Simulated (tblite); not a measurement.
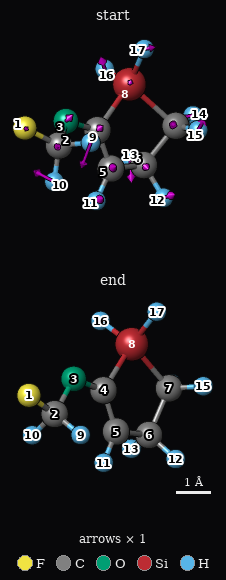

The structure of C$_{5}$H$_{9}$FOSi before (top) and after (bottom) a relaxation, at one scale. The purple arrows give the displacements, at their true length.

The picture is a ball-and-stick view, seen from a free direction.

Theory: GFN2-xTB geometry optimisation, gas phase (tblite 0.8.0). 

### What changed between the two?

After 69 geometry steps the energy has fallen by 20.3 kcal/mol. H10 moves most after the best rigid fit: 1.01 Å. Largest moves by element: H 1.01 Å, C 0.39 Å, O 0.37 Å, Si 0.19 Å, F 0.16 Å. Near-neighbour distances that change, for instance: C5–C6 1.436 → 1.500 Å, F1–C2 1.402 → 1.355 Å, O3–C4 1.405 → 1.369 Å, C6–H12 1.126 → 1.093 Å. Bond angles that change, for instance: C6–C7–Si8 94.9° → 107.1°, C2–O3–C4 127.3° → 117.0°, H14–C7–H15 114.3° → 106.2°. Among other motions, torsion angles change about O3–C4 by about 35°, C6–C7 by about 25°, C7–Si8 by about 25°.

Run time: the GFN2-xTB geometry optimisation behind this (17 atoms in its input) took 0.85 s of wall time on one thread of Arm Neoverse N1, with a peak memory of 0.18 GiB. The host was shared with other jobs, which can slow a run.
